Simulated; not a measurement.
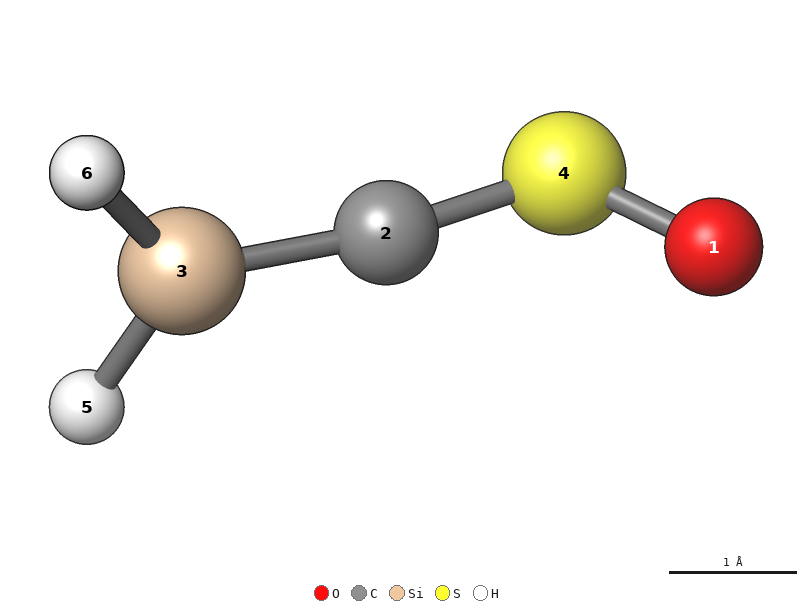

Orthographic view with a scale bar. Computed geometry: PBE0-D4/def2-TZVP optimisation. No frequency run is at hand to confirm it as a minimum.

Reconstruct the coordinates (Å) as seen: x to the right, y up, z towards the viewer, origin at the mean of the atomic positions.

```xyz
6
CH2OSSi
O    2.98   0.03  -0.03
C    0.39   0.14  -0.16
Si  -1.22  -0.16   0.18
S    1.80   0.61  -0.67
H   -1.97  -1.24  -0.50
H   -1.97   0.62   1.18
```

Cost: the PBE0-D4/def2-TZVP run behind this (6 atoms in its input) took 28 s (wall time) on 2 threads of AMD EPYC 7R43. The host was shared, so the time is rough. The program was a development build.
